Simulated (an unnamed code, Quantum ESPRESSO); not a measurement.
# Nb (Im-3m): phonons by linear response

Aim: the phonon dispersion of Nb (Im-3m), checked by a second program.

Main program and level: Quantum ESPRESSO 7.5; DFT PBE, scalar-relativistic, plane waves, PseudoDojo norm-conserving pseudopotentials.

The database entry behind the starting cell differs from later determinations by our own check (about 0.8 % long, hydrogen-cycled sample), so it need not match the best structure at ambient conditions.

### Step 1. The starting structure

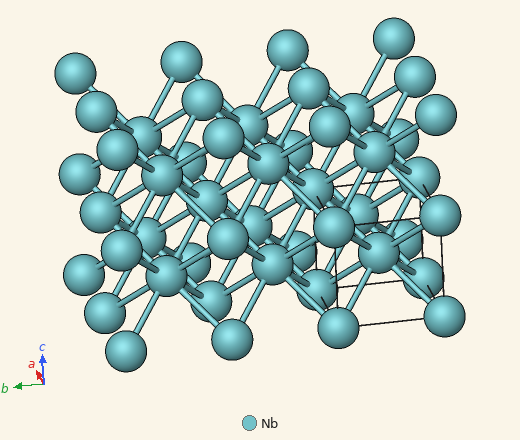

The starting structure, seen from a free direction (niobium teal). 2×3×2 cells are drawn. This picture shows the conventional cell, with its axes. Some periodic images of atoms are drawn too.

### Step 2. A probe with smearing

Before anything dear is run, a loose run with smearing shows whether this is a metal and how far the cell is from rest.

probe.in

```
&CONTROL
  calculation = 'scf'
  prefix      = 'x'
  outdir      = './tmp'
  pseudo_dir  = './pseudo'
  tprnfor     = .true.
  tstress     = .true.
  verbosity   = 'high'
/
&SYSTEM
  ibrav       = 0
  nat         = 1
  ntyp        = 1
  ecutwfc     = 74.0
  occupations = 'smearing'
  smearing    = 'gaussian'
  degauss     = 0.01
/
&ELECTRONS
  conv_thr         = 1.0d-07
  mixing_beta      = 0.7
  electron_maxstep = 100
/
ATOMIC_SPECIES
 Nb     92.9064  Nb.upf
CELL_PARAMETERS angstrom
    -1.663950000    1.663950000    1.663950000
     1.663950000   -1.663950000    1.663950000
     1.663950000    1.663950000   -1.663950000
ATOMIC_POSITIONS crystal
 Nb     0.000000000   0.000000000   0.000000000
K_POINTS automatic
 8 8 8 0 0 0
```

Command:

```
$ OMP_NUM_THREADS=1 mpirun -n 8 pw.x -nk 8 -in probe.in > probe.out
```

What it wrote:

```text
[banners, grids, parts of the stress and lines that vanish by symmetry left out]
Program PWSCF v.7.5
     Message from routine setup:
     using ibrav=0 with symmetry is DISCOURAGED, use correct ibrav instead
[...]
kinetic-energy cutoff     =      74.0000  Ry
     charge density cutoff     =     296.0000  Ry
     scf convergence threshold =      1.0E-07
[...]
Exchange-correlation= PBE
                           (   1   4   3   4   0   0   0)
[...]
48 Sym. Ops., with inversion, found
[...]
(     0          1          0      )
                  (     0          0          1      )
[...]
(  0.0000000  1.0000000 -0.0000000 )
                  ( -0.0000000 -0.0000000  1.0000000 )
[...]
(     1          0          0      )
                  (    -1         -1         -1      )
[...]
(  1.0000000 -0.0000000  0.0000000 )
                  ( -0.0000000 -1.0000000 -0.0000000 )
[...]
(    -1          0          0      )
                  (     0          0         -1      )
[...]
( -1.0000000 -0.0000000  0.0000000 )
                  (  0.0000000  1.0000000 -0.0000000 )
[...]
number of k points=    29  Gaussian smearing, width (Ry)=  0.0100
[...]
End of self-consistent calculation
[...]
the Fermi energy is    17.3999 ev
!    total energy              =    -124.57340129 Ry
[...]
convergence has been achieved in   6 iterations
[...]
atom    1 type  1   force =     0.00000000    0.00000000    0.00000000
[...]
Total force =     0.000000     Total SCF correction =     0.000000
[...]
total   stress  (Ry/bohr**3)                   (kbar)     P=      -26.23
[...]
XML data file, charge density, pseudopotentials, collected wavefunctions

   JOB DONE.
```

Elapsed: 2.6 s, on 8 MPI ranks of Intel Xeon at 2.70GHz, shared host.

This step gave:

| Item | Value |
| --- | --- |
| volume per atom | 18.43 Å³ |
| pressure | -2.623 GPa |
| gap on the k-mesh | 0 eV |

No gap opens on this mesh, so smearing is kept; the start stands at -2.6 GPa.

### Step 3. Relaxation

The harmonic expansion starts where the forces on the atoms vanish, and stress shifts the frequencies, so cell and atoms are relaxed with tight thresholds.

relax.in

```
&CONTROL
  calculation   = 'vc-relax'
  prefix        = 'x'
  outdir        = './tmp'
  pseudo_dir    = './pseudo'
  tprnfor       = .true.
  tstress       = .true.
  forc_conv_thr = 2.0d-05
  etot_conv_thr = 1.0d-07
  nstep         = 40
/
&SYSTEM
  ibrav       = 0
  nat         = 1
  ntyp        = 1
  ecutwfc     = 74.0
  occupations = 'smearing'
  smearing    = 'mv'
  degauss     = 0.02
/
&ELECTRONS
  conv_thr         = 1.0d-11
  mixing_beta      = 0.7
  electron_maxstep = 100
/
&IONS
/
&CELL
  press_conv_thr = 0.2
/
ATOMIC_SPECIES
 Nb     92.9064  Nb.upf
CELL_PARAMETERS angstrom
    -1.663950000    1.663950000    1.663950000
     1.663950000   -1.663950000    1.663950000
     1.663950000    1.663950000   -1.663950000
ATOMIC_POSITIONS crystal
 Nb     0.000000000   0.000000000   0.000000000
K_POINTS automatic
 16 16 16 0 0 0
```

Command:

```
$ OMP_NUM_THREADS=1 mpirun -n 8 pw.x -nk 8 -in relax.in > relax.out
```

What it wrote:

```text
[banners, grids, parts of the stress and lines that vanish by symmetry left out]
[banner, memory and clock lines left out]
Program PWSCF v.7.5

[...]
kinetic-energy cutoff     =      74.0000  Ry
     charge density cutoff     =     296.0000  Ry
     scf convergence threshold =      1.0E-11
[...]
energy convergence thresh.=      1.0E-07
     force convergence thresh. =      2.0E-05
     press convergence thresh. =      2.0E-01
     Exchange-correlation= PBE
                           (   1   4   3   4   0   0   0)
[...]
48 Sym. Ops., with inversion, found
[...]
number of k points=   145  Marzari-Vanderbilt smearing, width (Ry)=  0.0200
[...]
End of self-consistent calculation
[...]
the Fermi energy is    17.5248 ev
!    total energy              =    -124.57075823 Ry
[...]
convergence has been achieved in   9 iterations
[...]
atom    1 type  1   force =     0.00000000    0.00000000    0.00000000
     Total force =     0.000000     Total SCF correction =     0.000000
[...]
total   stress  (Ry/bohr**3)                   (kbar)     P=      -30.94
[...]
number of bfgs steps    =   0
[...]
CELL_PARAMETERS (angstrom)
[...]
ATOMIC_POSITIONS (crystal)
Nb               0.0000000000        0.0000000000        0.0000000000
[...]
New effective cutoffs (rho, wfc):  298.60   74.78
[...]
End of self-consistent calculation
[...]
the Fermi energy is    17.8478 ev
!    total energy              =    -124.57099069 Ry
[...]
convergence has been achieved in   6 iterations
[...]
atom    1 type  1   force =     0.00000000    0.00000000    0.00000000
     Total force =     0.000000     Total SCF correction =     0.000000
[...]
total   stress  (Ry/bohr**3)                   (kbar)     P=       -3.79
[...]
number of bfgs steps    =   1
[...]
CELL_PARAMETERS (angstrom)
[...]
ATOMIC_POSITIONS (crystal)
Nb               0.0000000000        0.0000000000        0.0000000000
[...]
New effective cutoffs (rho, wfc):  299.04   74.89
[...]
End of self-consistent calculation
[...]
the Fermi energy is    17.8928 ev
!    total energy              =    -124.57099403 Ry
[...]
convergence has been achieved in   7 iterations
[...]
atom    1 type  1   force =     0.00000000    0.00000000    0.00000000
     Total force =     0.000000     Total SCF correction =     0.000000
[...]
total   stress  (Ry/bohr**3)                   (kbar)     P=        0.11
[...]
number of bfgs steps    =   2
[...]
small trust_radius: resetting bfgs history
[...]
CELL_PARAMETERS (angstrom)
[...]
ATOMIC_POSITIONS (crystal)
Nb               0.0000000000        0.0000000000        0.0000000000
[...]
New effective cutoffs (rho, wfc):  299.03   74.88
[...]
End of self-consistent calculation
[...]
the Fermi energy is    17.8917 ev
!    total energy              =    -124.57099403 Ry
[...]
convergence has been achieved in   4 iterations
[...]
atom    1 type  1   force =     0.00000000    0.00000000    0.00000000
     Total force =     0.000000     Total SCF correction =     0.000000
[...]
total   stress  (Ry/bohr**3)                   (kbar)     P=        0.01
[...]
bfgs converged in   4 scf cycles and   3 bfgs steps
[...]
End of BFGS Geometry Optimization
     Final enthalpy           =    -124.5709940346 Ry
     File ./tmp/x.bfgs deleted, as requested
[...]
CELL_PARAMETERS (angstrom)
[...]
ATOMIC_POSITIONS (crystal)
Nb               0.0000000000        0.0000000000        0.0000000000
[...]
Final scf calculation at the relaxed structure.
[...]
kinetic-energy cutoff     =      74.0000  Ry
     charge density cutoff     =     296.0000  Ry
     scf convergence threshold =      1.0E-13
[...]
press convergence thresh. =      2.0E-01
     Exchange-correlation= PBE
                           (   1   4   3   4   0   0   0)
[...]
48 Sym. Ops., with inversion, found
[...]
number of k points=   145  Marzari-Vanderbilt smearing, width (Ry)=  0.0200
[...]
c_bands:  1 eigenvalues not converged
[...]
End of self-consistent calculation
[...]
the Fermi energy is    17.8917 ev
!    total energy              =    -124.57091937 Ry
[...]
convergence has been achieved in   9 iterations
[...]
atom    1 type  1   force =     0.00000000    0.00000000    0.00000000
     Total force =     0.000000     Total SCF correction =     0.000000
[...]
total   stress  (Ry/bohr**3)                   (kbar)     P=       -1.06
[...]
XML data file, charge density, pseudopotentials, collected wavefunctions
```

Run time: 24 s. Hardware: 8 MPI ranks; 3.1 min of CPU time.

The steps of the relaxation:

```
step  energy less that of the first step (eV)  largest force (eV/Å)  pressure (GPa)  volume (Å³)
   1                                   0.0000                0.0000           -3.09        18.43
   2                                  -0.0032                0.0000           -0.38        18.14
   3                                  -0.0032                0.0000            0.01        18.10
   4                                  -0.0032                0.0000            0.00        18.10
   5                                  -0.0022                0.0000           -0.11        18.10
```

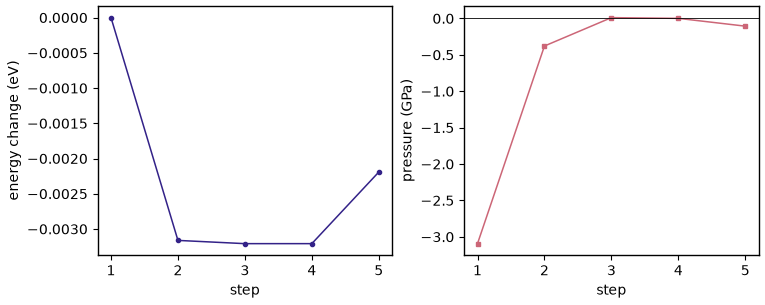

Energy and pressure along the relaxation.

```
conventional cell, symmetrised  before  after  change
                         a (Å)   3.328  3.308  -0.6 %
                         b (Å)   3.328  3.308  -0.6 %
                         c (Å)   3.328  3.308  -0.6 %
              volume (Å³/atom)   18.43  18.10  -1.8 %
```

The relaxed structure:

```
CELL_PARAMETERS angstrom
-1.65402 1.65402 1.65402
1.65402 -1.65402 1.65402
1.65402 1.65402 -1.65402
ATOMIC_POSITIONS crystal
Nb 0.00000 0.00000 0.00000
```

The last row of the table of steps is pw.x's closing run on a basis chosen anew for the final cell, so its energy can jump.

Numbers from this step:

| Item | Value |
| --- | --- |
| volume per atom | 18.10 Å³ |
| pressure | -0.1060 GPa |

The volume changes by -1.8 % from the cell with which this run began.

### Step 4. Relaxing the cell and atoms

A variable-cell run keeps the plane waves of its start, so its end shows a stress on a fresh basis; a second run from that cell removes it.

relax.in: that of step 3 with these lines changed.

```diff
@@ -33,5 +33,5 @@
 CELL_PARAMETERS angstrom
-    -1.663950000    1.663950000    1.663950000
-     1.663950000   -1.663950000    1.663950000
-     1.663950000    1.663950000   -1.663950000
+    -1.654023543    1.654023543    1.654023543
+     1.654023543   -1.654023543    1.654023543
+     1.654023543    1.654023543   -1.654023543
 ATOMIC_POSITIONS crystal
```

What it wrote:

```text
[banners, grids, parts of the stress and lines that vanish by symmetry left out]
[banner, memory and clock lines left out]
Program PWSCF v.7.5

[...]
kinetic-energy cutoff     =      74.0000  Ry
     charge density cutoff     =     296.0000  Ry
     scf convergence threshold =      1.0E-11
[...]
energy convergence thresh.=      1.0E-07
     force convergence thresh. =      2.0E-05
     press convergence thresh. =      2.0E-01
     Exchange-correlation= PBE
                           (   1   4   3   4   0   0   0)
[...]
48 Sym. Ops., with inversion, found
[...]
number of k points=   145  Marzari-Vanderbilt smearing, width (Ry)=  0.0200
[...]
End of self-consistent calculation
[...]
the Fermi energy is    17.8917 ev
!    total energy              =    -124.57091937 Ry
[...]
convergence has been achieved in   9 iterations
[...]
atom    1 type  1   force =     0.00000000    0.00000000    0.00000000
     Total force =     0.000000     Total SCF correction =     0.000000
[...]
total   stress  (Ry/bohr**3)                   (kbar)     P=       -1.06
[...]
number of bfgs steps    =   0
[...]
CELL_PARAMETERS (angstrom)
[...]
ATOMIC_POSITIONS (crystal)
Nb               0.0000000000        0.0000000000        0.0000000000
[...]
New effective cutoffs (rho, wfc):  295.09   74.03
[...]
End of self-consistent calculation
[...]
the Fermi energy is    17.9028 ev
!    total energy              =    -124.57091963 Ry
[...]
convergence has been achieved in   4 iterations
[...]
atom    1 type  1   force =     0.00000000    0.00000000    0.00000000
     Total force =     0.000000     Total SCF correction =     0.000000
[...]
total   stress  (Ry/bohr**3)                   (kbar)     P=       -0.08
[...]
number of bfgs steps    =   1
[...]
small trust_radius: resetting bfgs history
[...]
CELL_PARAMETERS (angstrom)
[...]
ATOMIC_POSITIONS (crystal)
Nb               0.0000000000        0.0000000000        0.0000000000
[...]
New effective cutoffs (rho, wfc):  295.10   74.03
[...]
End of self-consistent calculation
[...]
the Fermi energy is    17.9037 ev
!    total energy              =    -124.57091963 Ry
[...]
convergence has been achieved in   4 iterations
[...]
atom    1 type  1   force =     0.00000000    0.00000000    0.00000000
     Total force =     0.000000     Total SCF correction =     0.000000
[...]
total   stress  (Ry/bohr**3)                   (kbar)     P=       -0.02
[...]
bfgs converged in   3 scf cycles and   2 bfgs steps
[...]
End of BFGS Geometry Optimization
     Final enthalpy           =    -124.5709196317 Ry
     File ./tmp/x.bfgs deleted, as requested
[...]
CELL_PARAMETERS (angstrom)
[...]
ATOMIC_POSITIONS (crystal)
Nb               0.0000000000        0.0000000000        0.0000000000
[...]
Final scf calculation at the relaxed structure.
[...]
kinetic-energy cutoff     =      74.0000  Ry
     charge density cutoff     =     296.0000  Ry
     scf convergence threshold =      1.0E-13
[...]
press convergence thresh. =      2.0E-01
     Exchange-correlation= PBE
                           (   1   4   3   4   0   0   0)
[...]
48 Sym. Ops., with inversion, found
[...]
number of k points=   145  Marzari-Vanderbilt smearing, width (Ry)=  0.0200
[...]
c_bands:  1 eigenvalues not converged
     c_bands:  1 eigenvalues not converged
[...]
End of self-consistent calculation
[...]
the Fermi energy is    17.9037 ev
!    total energy              =    -124.57091639 Ry
[...]
convergence has been achieved in   9 iterations
[...]
atom    1 type  1   force =     0.00000000    0.00000000    0.00000000
     Total force =     0.000000     Total SCF correction =     0.000000
[...]
total   stress  (Ry/bohr**3)                   (kbar)     P=       -0.06
[...]
XML data file, charge density, pseudopotentials, collected wavefunctions
```

Run time: 19 s. Hardware: 8 MPI ranks; 2.5 min of CPU time.

Little changed from the start: no atom moved by 0.005 Å and no cell edge by 0.1 %.

The last row of the table of steps is pw.x's closing run on a basis chosen anew for the final cell, so its energy can jump.

Numbers from this step:

```yaml
volume_per_atom: 18.09 Å³
pressure: -0.006000 GPa
```

### Step 5. Self-consistent run for the response

Perturbation theory inherits every error of the wavefunctions, so the threshold is set near the limit of the arithmetic. Smearing stays on, as the first look found no gap above 0.3 eV.

scf.in

```
&CONTROL
  calculation = 'scf'
  prefix      = 'x'
  outdir      = './tmp'
  pseudo_dir  = './pseudo'
  tprnfor     = .true.
  tstress     = .true.
/
&SYSTEM
  ibrav       = 0
  nat         = 1
  ntyp        = 1
  ecutwfc     = 74.0
  occupations = 'smearing'
  smearing    = 'mv'
  degauss     = 0.02
/
&ELECTRONS
  conv_thr         = 1.0d-12
  mixing_beta      = 0.7
  electron_maxstep = 100
/
ATOMIC_SPECIES
 Nb     92.9064  Nb.upf
CELL_PARAMETERS angstrom
    -1.653703003    1.653703003    1.653703003
     1.653703003   -1.653703003    1.653703003
     1.653703003    1.653703003   -1.653703003
ATOMIC_POSITIONS crystal
 Nb     0.000000000   0.000000000   0.000000000
K_POINTS automatic
 16 16 16 0 0 0
```

Command:

```
$ OMP_NUM_THREADS=1 mpirun -n 8 pw.x -nk 8 -in scf.in > scf.out
```

What it wrote:

```text
[banners, grids, parts of the stress and lines that vanish by symmetry left out]
[banner, memory and clock lines left out]
Program PWSCF v.7.5

[...]
kinetic-energy cutoff     =      74.0000  Ry
     charge density cutoff     =     296.0000  Ry
     scf convergence threshold =      1.0E-12
[...]
Exchange-correlation= PBE
                           (   1   4   3   4   0   0   0)
[...]
48 Sym. Ops., with inversion, found
[...]
number of k points=   145  Marzari-Vanderbilt smearing, width (Ry)=  0.0200
[...]
End of self-consistent calculation
[...]
the Fermi energy is    17.9037 ev
!    total energy              =    -124.57091639 Ry
[...]
convergence has been achieved in   9 iterations
[...]
atom    1 type  1   force =     0.00000000    0.00000000    0.00000000
     Total force =     0.000000     Total SCF correction =     0.000000
[...]
total   stress  (Ry/bohr**3)                   (kbar)     P=       -0.06
[...]
XML data file, charge density, pseudopotentials, collected wavefunctions
```

The job ended after 8 s (8 MPI ranks).

The cell stands at -0.0060 GPa, close enough for phonons.

### Step 6. Levels on a dense mesh

The coupling is a sum over pairs of states at the Fermi level and needs a much denser mesh than the density does.

scf_fit.in, as its differences from scf.in of step 5:

```diff
@@ -16,5 +16,6 @@
   degauss     = 0.02
+  la2F        = .true.
 /
 &ELECTRONS
-  conv_thr         = 1.0d-12
+  conv_thr         = 1.0d-10
   mixing_beta      = 0.7
@@ -31,2 +32,2 @@
 K_POINTS automatic
- 16 16 16 0 0 0
+ 32 32 32 0 0 0
```

Command:

```
$ OMP_NUM_THREADS=1 mpirun -n 8 pw.x -nk 8 -in scf_fit.in > scf_fit.out
```

What it wrote:

```text
[banners, grids, parts of the stress and lines that vanish by symmetry left out]
[banner, memory and clock lines left out]
Program PWSCF v.7.5

[...]
kinetic-energy cutoff     =      74.0000  Ry
     charge density cutoff     =     296.0000  Ry
     scf convergence threshold =      1.0E-10
[...]
Exchange-correlation= PBE
                           (   1   4   3   4   0   0   0)
[...]
48 Sym. Ops., with inversion, found
[...]
number of k points=   897  Marzari-Vanderbilt smearing, width (Ry)=  0.0200
[...]
End of self-consistent calculation
[...]
the Fermi energy is    17.9053 ev
!    total energy              =    -124.57087119 Ry
[...]
convergence has been achieved in   8 iterations
[...]
atom    1 type  1   force =     0.00000000    0.00000000    0.00000000
     Total force =     0.000000     Total SCF correction =     0.000000
[...]
total   stress  (Ry/bohr**3)                   (kbar)     P=        0.78
[...]
XML data file, charge density, pseudopotentials, collected wavefunctions
```

Elapsed: 36 s, on 8 MPI ranks; 4.8 min of CPU time.

This step gave:

```
pressure : 0.078 GPa
```

### Step 7. Self-consistent run for the response

The run on the dense mesh left its levels for the electron-phonon sums; ph.x needs the ground state on the coarse mesh, so pw.x runs once more in the same folder.

scf.in is that of step 5.

Command:

```
$ OMP_NUM_THREADS=1 mpirun -n 8 pw.x -nk 8 -in scf.in > scf.out
```

What it wrote:

```text
[banners, grids, parts of the stress and lines that vanish by symmetry left out]
[banner, memory and clock lines left out]
Program PWSCF v.7.5

[...]
kinetic-energy cutoff     =      74.0000  Ry
     charge density cutoff     =     296.0000  Ry
     scf convergence threshold =      1.0E-12
[...]
Exchange-correlation= PBE
                           (   1   4   3   4   0   0   0)
[...]
48 Sym. Ops., with inversion, found
[...]
number of k points=   145  Marzari-Vanderbilt smearing, width (Ry)=  0.0200
[...]
End of self-consistent calculation
[...]
the Fermi energy is    17.9037 ev
!    total energy              =    -124.57091639 Ry
[...]
convergence has been achieved in   9 iterations
[...]
atom    1 type  1   force =     0.00000000    0.00000000    0.00000000
     Total force =     0.000000     Total SCF correction =     0.000000
[...]
total   stress  (Ry/bohr**3)                   (kbar)     P=       -0.06
[...]
XML data file, charge density, pseudopotentials, collected wavefunctions
```

The job ended after 8 s (8 MPI ranks; 61 s of CPU time).

Read from the output:

```
pressure : -0.006000 GPa
```

[end of part 1 of 3]

[Host names and launcher messages were left out of these logs when they were recorded.]

[Logs are printed without paths, hosts, clocks, repeated set-up lines and the standing remarks that a program may print on its own settings, such as how far it seeks lower states.]

[Hosts, paths, dates, database ids (printed as entryN), source tags and the programs' standing remarks are cut or masked in the printed files.]
